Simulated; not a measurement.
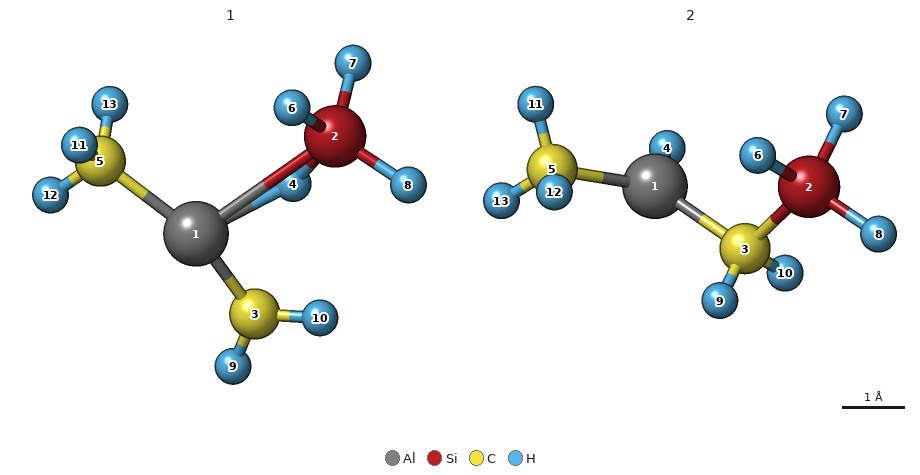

Two geometries of C$_{2}$H$_{9}$AlSi (started from a transition state, displaced along its imaginary mode), drawn at one scale. One is the start of a relaxation, the other its converged end. The picture is a ball-and-stick view, seen from a free direction.

These are results of an electronic-structure code, RKS PBE0-D4/def2-TZVP, not measurements. Set-up: force threshold 0.005 eV/Å; at most 200 steps.

**Which geometry has the lower energy?**

Structure 2 is the relaxed one. Over 82 accepted moves (88 points after the start) the energy falls by 285.7 kJ/mol. Largest force component: 1 eV/Å at the start, 0.0044 eV/Å at the end. The line search rejected the trial steps at points 7, 45, 53, 61, 63, 81 of the run, counted from 0. The forces were under the threshold at step 79 (counted from 0), but the run went on from there. The largest move after the best rigid fit is that of H4, 2.56 Å. Largest moves by element: H 2.56 Å, Al 1.31 Å, C 1.29 Å, Si 0.90 Å. Among the contacts that change: Si2–H4 1.481 → 4.178 Å, Si2–C3 3.478 → 1.864 Å, Al1–Si2 2.832 → 3.190 Å, Al1–H4 1.835 → 1.592 Å. New bonds form, among them: Si2–C3 (3.48 → 1.86 Å). Bonds break, among them: Si2–H4 (1.48 → 4.18 Å). Among the angles between lasting bonds that change: C3–Al1–H4 75.9° → 118.8°, C3–Al1–C5 150.1° → 120.9°, Al1–C3–H9 129.0° → 109.4°.

Time and hardware: a run of the PBE0-D4/def2-TZVP calculation behind this (13 atoms in its input) took 6.8 min on 4 threads of Arm Neoverse N1. Launch command: `dft run in.yaml --threads 4 --pin off --events-out ev --progress --plain --max-ram 9574MiB`. The host was shared with other jobs. The program was a development build.
